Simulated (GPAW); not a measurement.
## 1T-HfO2 monolayer: simulated STM images

What would a tunnelling microscope show on 1T-HfO2 monolayer?

Main program and level: GPAW 26.7.0; GPAW, PAW setups; layer in a repeated cell with vacuum, relaxation of atoms and in-plane cell, in the first sound run; inputs show where later runs differ.

## 1. The structure

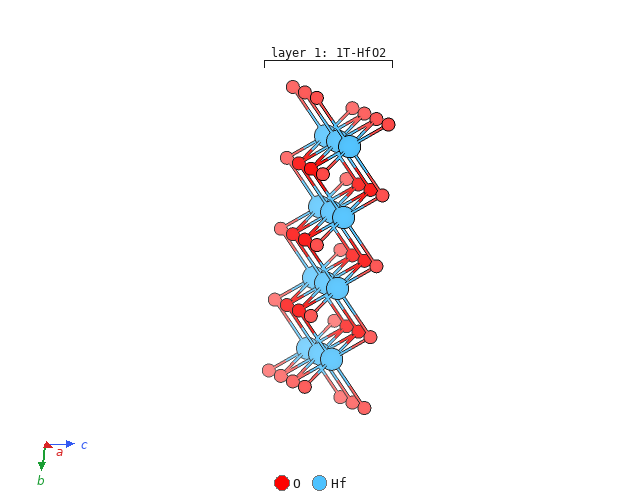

The starting structure, seen from the side, with the c axis across the page (oxygen red, hafnium blue). 2×3×1 cells are drawn. Some periodic images of atoms are drawn too.

The cell holds 3 atoms: 2 O and 1 Hf. Its edges and angles: a = 3.240 Å, b = 3.240 Å, c = 16.519 Å, α = 90.0°, β = 90.0°, γ = 120.0°. Vacuum lies along c.

## 2. Relaxing the atoms

Forces are removed first; all later runs use this geometry.

File run.py:

```python
import json
import numpy as np
from ase import Atoms
from ase.filters import FrechetCellFilter
from ase.optimize import BFGS
from gpaw import GPAW, PW

slab = Atoms(
    ['O', 'Hf', 'O'],
    positions=[
        [1.62000, 0.93531, 7.00000],
        [0.00000, 0.00000, 8.25930],
        [-0.00000, 1.87061, 9.51859]],
    cell=[[3.24, 0.0, 0.0], [-1.62, 2.80592, 0.0], [0.0, 0.0, 16.5186]],
    pbc=[True, True, True])

slab.calc = GPAW(mode=PW(600), xc='PBE', kpts={'size': (12, 12, 1), 'gamma': True},
                 occupations={'name': 'fermi-dirac', 'width': 0.05}, nbands='160%',
                 convergence={'density': 1e-05}, maxiter=200,
                 symmetry={'tolerance': 1e-3}, txt='slab.txt')
result = {}
# The in-plane cell is free; stress needs a cell that repeats along all three vectors
path = []
opt = BFGS(FrechetCellFilter(slab, mask=[1, 1, 0, 0, 0, 1]), maxstep=0.2)
opt.attach(lambda: path.append((slab.get_potential_energy(), slab.positions.tolist(), slab.get_forces().tolist())))
result['relaxed'] = bool(opt.run(fmax=0.02, steps=45))
result['path'] = path
result['cell'] = slab.cell.tolist()
print('in-plane lattice', slab.cell.cellpar().round(4)[[0, 1, 5]])
energy = slab.get_potential_energy()
fermi = slab.calc.get_fermi_level()
v = slab.calc.get_electrostatic_potential().mean((0, 1)) - fermi
n = slab.calc.get_pseudo_density().mean((0, 1))
L = slab.cell[2, 2]
z = np.arange(len(v)) * L / len(v)
low, high = slab.positions[:, 2].min(), slab.positions[:, 2].max()
below, above = np.interp([low - 4.8, high + 4.8], z, v)
slopes = [np.interp(x, z, np.gradient(v, z)) for x in (low - 4.8, high + 4.8)]
eps = np.array([[slab.calc.get_eigenvalues(k, s) for k in range(len(slab.calc.get_ibz_k_points()))]
                for s in range(slab.calc.get_number_of_spins())]) - fermi
top, bottom = eps[eps < 0].max(), eps[eps > 0].min()
dipole = slab.get_dipole_moment()[2]
print(f'energy {energy:.4f} eV, Fermi level {fermi:.4f} eV, dipole {dipole:.5f} e A')
print(f'potential 4.8 A off the faces, from the Fermi level: lower {below:.4f} eV, upper {above:.4f} eV')
print(f'slope of the potential there: lower {slopes[0]:.5f}, upper {slopes[1]:.5f} eV/A')
print(f'nearest levels on the mesh: {top:.4f} and {bottom:.4f} eV')
print('magnetic moment', round(slab.get_magnetic_moment(), 3))
result.update(energy=energy, fermi=fermi, dipole=dipole, below=below, above=above, slopes=slopes, edges=[top, bottom],
              z=z.tolist(), v=v.tolist(), n=n.tolist(), positions=slab.positions.tolist(),
              forces=slab.get_forces(apply_constraint=False).tolist(), moments=slab.get_magnetic_moments().tolist())
json.dump(result, open('result.json', 'w'))
```

Launch:

```console
$ OMP_NUM_THREADS=1 OPENBLAS_NUM_THREADS=1 python run.py
```

Log:

```text
Step          Energy          fmax
BFGS:    0      -26.290672        4.058300
BFGS:    1      -26.771395        3.276063
BFGS:    2      -27.327077        1.436960
BFGS:    3      -27.409120        0.510309
BFGS:    4      -27.431057        0.464190
BFGS:    5      -27.498863        0.052890
BFGS:    6      -27.502258        0.005893
in-plane lattice [  3.2212   3.2212 120.    ]
energy -27.5023 eV, Fermi level -2.2951 eV, dipole -0.00012 e A
potential 4.8 A off the faces, from the Fermi level: lower 5.6806 eV, upper 5.6810 eV
slope of the potential there: lower -0.00048, upper 0.00034 eV/A
nearest levels on the mesh: -2.3082 and 2.4932 eV
magnetic moment 0.0
```

The job ended after 3.9 min (1 thread of Arm Neoverse V1, shared host; peak memory 0.3 GiB).

This step gave:

```yaml
dipole_along_the_normal: -1.20e-4 e·Å
levels_nearest_the_fermi_level_on_the_mesh: -2.308, 2.493 eV from the Fermi level
```

Electrostatic potential energy of an electron (without an applied field's), less the Fermi level, planar mean against z:

```csv
z (Å),"electrostatic potential energy of an electron (without an applied field's), less the Fermi level, planar mean (eV)"
0,5.68
1,5.68
2,5.68
3,5.68
4,5.68
5,5.67
6,5.40
7,-4.29
8,-19.5
9,-12.1
10,3.89
11,5.63
12,5.68
13,5.68
14,5.68
15,5.68
16,5.68
```

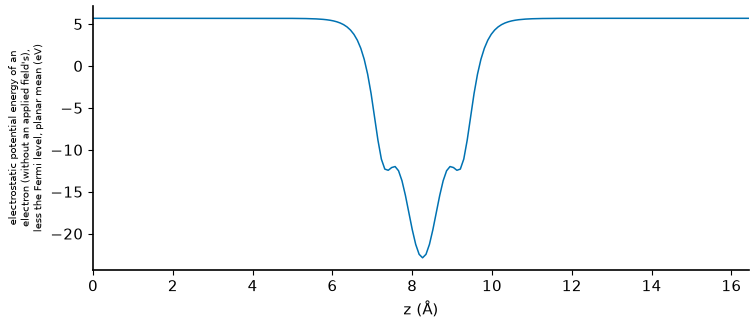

Electrostatic potential energy of an electron (without an applied field's), less the Fermi level, planar mean, plotted against z.

The pseudo valence density, planar mean oscillates, so the rows of the table below give means over windows of 1 Å about each position, cut where the curve ends. Its maxima inside the range that stand out by 2 % of the span (Å: e/Å³): 7.4: 0.895, 8.3: 1.21, 9.1: 0.895. Its minima: 7.7: 0.805, 8.8: 0.805.

The pseudo valence density, planar mean by z; means over each step:

```csv
z (Å),"pseudo valence density, planar mean (e/Å³)"
4,3.2e-5
5,9.4e-4
6,0.0344
7,0.577
8,0.991
9,0.850
10,0.210
11,0.00580
12,1.9e-4
13,6.7e-6
```

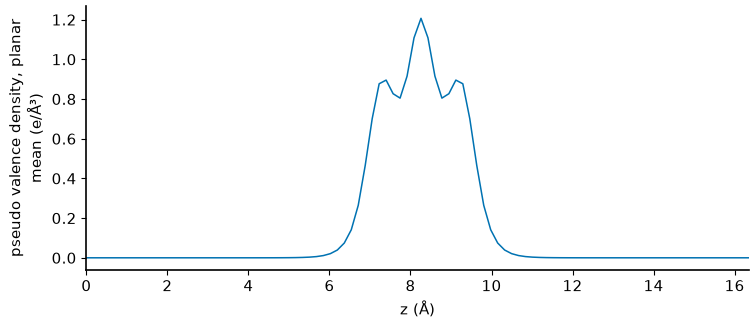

Pseudo valence density, planar mean against z.

The relaxation lowered the energy of the cell by 1.21 eV (energies extrapolated to zero smearing; the optimiser's log prints free energies). The largest force left on a free atom is 0.0032 eV/Å.

## 3. The slab's potential

With the geometry fixed, the planar mean of the potential gives the vacuum level on each side.

This step: GPAW, PAW setups; slab in vacuum (GPAW 26.7.0).

The cell differs from the one that the last finished run ended in (c 16.519 → 15.978 Å).

File run.py:

```python
import json
import numpy as np
from ase import Atoms
from ase.dft.stm import STM
from gpaw import GPAW, PW

slab = Atoms(
    ['O', 'Hf', 'O'],
    positions=[
        [1.61060, 0.92988, 7.00000],
        [0.00000, 0.00000, 7.98915],
        [-0.00000, 1.85975, 8.97829]],
    cell=[[3.22119, 0.0, 0.0], [-1.6106, 2.78963, 0.0], [0.0, 0.0, 15.9783]],
    pbc=[True, True, False])

slab.calc = GPAW(mode=PW(500), xc='PBE', kpts={'size': (12, 12, 1), 'gamma': True},
                 occupations={'name': 'fermi-dirac', 'width': 0.05}, nbands='160%',
                 convergence={'density': 1e-05}, maxiter=200,
                 poissonsolver={'dipolelayer': 'xy'},
                 symmetry={'tolerance': 1e-3}, txt='slab.txt')
result = {}
energy = slab.get_potential_energy()
fermi = slab.calc.get_fermi_level()
v = slab.calc.get_electrostatic_potential().mean((0, 1)) - fermi
n = slab.calc.get_pseudo_density().mean((0, 1))
L = slab.cell[2, 2]
z = np.arange(len(v)) * L / len(v)
low, high = slab.positions[:, 2].min(), slab.positions[:, 2].max()
below, above = np.interp([low - 4.8, high + 4.8], z, v)
slopes = [np.interp(x, z, np.gradient(v, z)) for x in (low - 4.8, high + 4.8)]
eps = np.array([[slab.calc.get_eigenvalues(k, s) for k in range(len(slab.calc.get_ibz_k_points()))]
                for s in range(slab.calc.get_number_of_spins())]) - fermi
top, bottom = eps[eps < 0].max(), eps[eps > 0].min()
dipole = slab.get_dipole_moment()[2]
print(f'energy {energy:.4f} eV, Fermi level {fermi:.4f} eV, dipole {dipole:.5f} e A')
print(f'potential 4.8 A off the faces, from the Fermi level: lower {below:.4f} eV, upper {above:.4f} eV')
print(f'slope of the potential there: lower {slopes[0]:.5f}, upper {slopes[1]:.5f} eV/A')
print(f'nearest levels on the mesh: {top:.4f} and {bottom:.4f} eV')
print('magnetic moment', round(slab.get_magnetic_moment(), 3))
result.update(energy=energy, fermi=fermi, dipole=dipole, below=below, above=above, slopes=slopes, edges=[top, bottom],
              z=z.tolist(), v=v.tolist(), n=n.tolist(), positions=slab.positions.tolist(),
              forces=slab.get_forces(apply_constraint=False).tolist(), moments=slab.get_magnetic_moments().tolist())

# Images need the states of the whole zone, up to time reversal
slab.calc = slab.calc.fixed_density(symmetry={'point_group': False}, txt='states.txt', nbands='250%',
                                    convergence={'bands': 'CBM+1.3'})
stm = STM(slab)
result['stm'] = []
for bias in [-1.0, 1.0]:
    height = high + 3.0
    current = stm.get_averaged_current(bias, height)
    x, y, h = stm.scan(bias, current)
    i, f = divmod(height / L * stm.ldos.shape[2], 1)
    I = abs((1 - f) * stm.ldos[:, :, int(i)] + f * stm.ldos[:, :, int(i) + 1])
    print(f'bias {bias} V: mean current at 3.0 A {current:.4e}, corrugation {np.ptp(h):.4f} A')
    result['stm'].append(dict(bias=bias, current=current, h=(h - high).tolist(), I=I.tolist()))
json.dump(result, open('result.json', 'w'))
```

Log:

```text
energy -26.8170 eV, Fermi level -3.4134 eV, dipole -0.00012 e A
potential 4.8 A off the faces, from the Fermi level: lower 6.9155 eV, upper 6.9166 eV
slope of the potential there: lower -0.00154, upper 0.00154 eV/A
nearest levels on the mesh: -1.0679 and 3.7273 eV
magnetic moment 0.0
bias -1.0 V: mean current at 3.0 A 0.0000e+00, corrugation 0.0000 A
bias 1.0 V: mean current at 3.0 A 0.0000e+00, corrugation 0.0000 A
```

It took 2.4 min on 1 thread; peak memory 0.41 GiB.

Numbers from this step:

```yaml
levels_nearest_the_fermi_level_on_the_mesh: -1.068, 3.727 eV from the Fermi level
upper_work_function: 6.917 eV
lower_work_function: 6.915 eV
upper_ionisation_energy: 7.985 eV
```

Table of electrostatic potential energy of an electron (without an applied field's), less the Fermi level, planar mean by z:

```csv
z (Å),"electrostatic potential energy of an electron (without an applied field's), less the Fermi level, planar mean (eV)"
0,6.92
2,6.92
4,6.91
6,6.18
8,-21.6
10,6.23
12,6.91
14,6.92
```

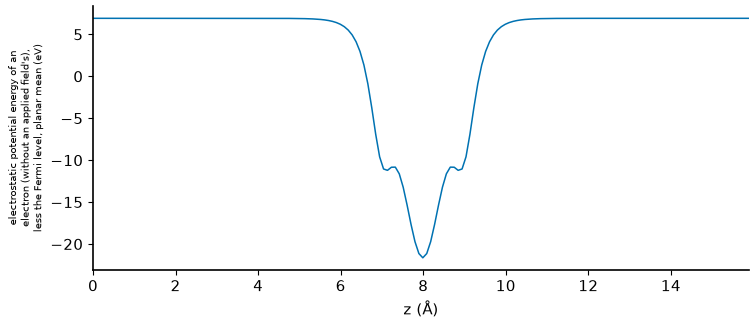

Electrostatic potential energy of an electron (without an applied field's), less the Fermi level, planar mean, plotted against z.

The pseudo valence density, planar mean oscillates, so the rows of the table below give means over windows of 1 Å about each position, cut where the curve ends. Its maxima inside the range that stand out by 2 % of the span (Å: e/Å³): 7.0: 0.904, 8.0: 1.21, 8.9: 0.904. Its minima: 7.4: 0.802, 8.6: 0.802.

Table of pseudo valence density, planar mean by z; means over each step:

```csv
z (Å),"pseudo valence density, planar mean (e/Å³)"
4,8.3e-5
5,0.00246
6,0.0935
7,0.742
8,1.01
9,0.733
10,0.0847
11,0.00232
12,7.8e-5
```

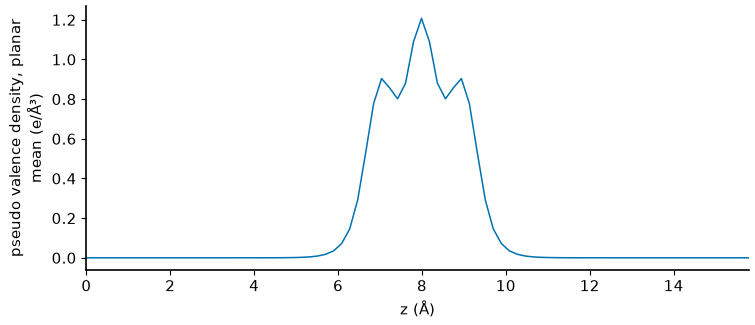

Pseudo valence density, planar mean, plotted against z.

Force by atom:

```csv
atom,x (eV/Å),y (eV/Å),z (eV/Å),size
O1,0.0000,0.0000,0.0835,0.0835
Hf2,0.0000,0.0000,0.0000,0.0000
O3,0.0000,0.0000,-0.0835,0.0835
```

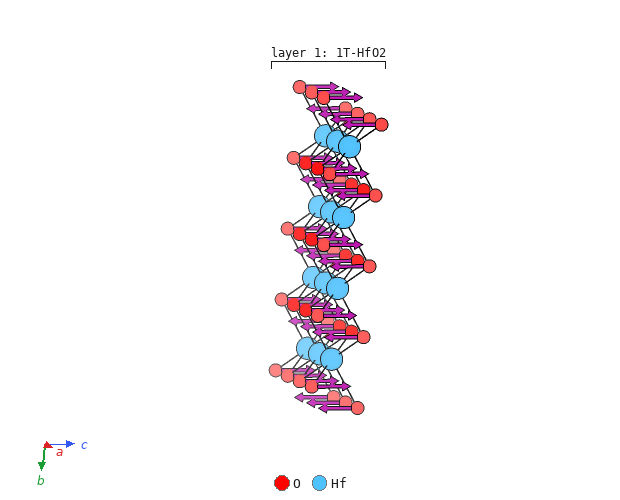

Force as arrows, the longest 0.0835 eV/Å. 2×3×1 cells are drawn. Some periodic images of atoms are drawn too.

The layer is gapped, so the Fermi level lies somewhere inside the gap, set by smearing and numerics, and these work functions are no property of the material; the band edges below the vacuum level are. The potential is flat to 0.002 eV/Å where it is read, so the vacuum is wide enough. At -1 and 1 V the search found no usable constant-current contour near the set height, since the window lies inside the gap and carries no current, so the printed corrugation is no image; it is left out.

## 4. What came out

| Quantity | Value |
| --- | --- |
| work function, both faces (Fermi level placed in the gap by the smearing) | 6.92 eV |
| ionisation energy from the upper face (highest filled level on the mesh) | 7.98 eV |
| electron affinity from the upper face (lowest empty Kohn-Sham level on the mesh) | 3.19 eV |
| dipole along the normal | -1.2e-4 e Å, near the numerical noise |

In words: With plane waves and PBE the ionisation energy from the upper face is 7.98 eV and the Kohn-Sham electron affinity 3.19 eV. The levels nearest the Fermi level on the mesh lie 4.80 eV apart, so the slab is gapped there: the smearing puts the Fermi level inside the gap, and from either face the ionisation energy is the work function plus 1.1 eV. Both are Kohn-Sham levels on the mesh, and semilocal gaps are too small, so the affinity tends to come out too large and the ionisation energy too small. With elements this heavy, spin-orbit coupling can move band edges by tenths of an eV. The layer's cell and atoms come from the relaxation; spin-orbit coupling and temperature are left out.

[Logs are printed without paths, hosts, clocks, repeated set-up lines and the standing remarks that a program may print on its own settings, such as how far it seeks lower states.]

[Hosts, paths, dates, database ids (printed as entryN), source tags and the programs' standing remarks are cut or masked in the printed files.]
